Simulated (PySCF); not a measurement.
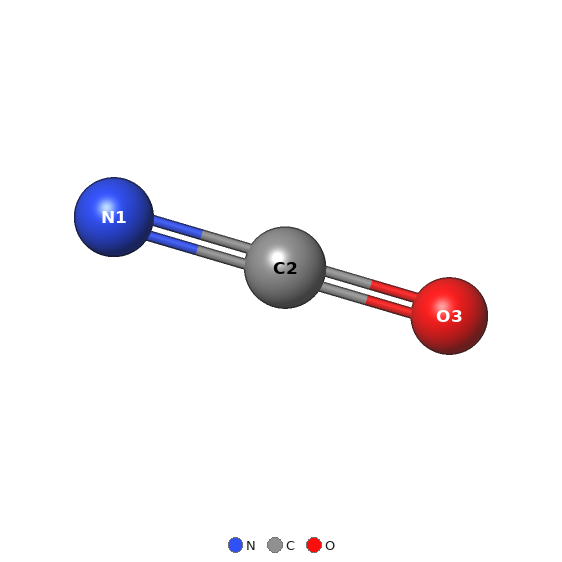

State: neutral, doublet. The computed structure is the end point of a PBE0-D3(BJ)/def2-SVP optimisation. No frequency run is at hand to confirm it as a minimum. Properties computed with UKS CAM-B3LYP, IGLO-III on C N O, non-relativistic (PySCF 2.14.0).

Give the isotropic hyperfine couplings (Fermi-contact term alone) of N1, C2, O3.

| atom | isotope | a_iso (MHz) |
| --- | --- | --- |
| N1 | 14N | 12.6 |
| C2 | 13C | −51.8 |
| O3 | 17O | −21.6 |

The run warned: orbitally degenerate or nearly so: second-order g, spin-orbit hyperfine and D do not apply.

Time and hardware: the PySCF run behind this (3 atoms in its input) needed 8.8 s on one thread (processor not recorded).
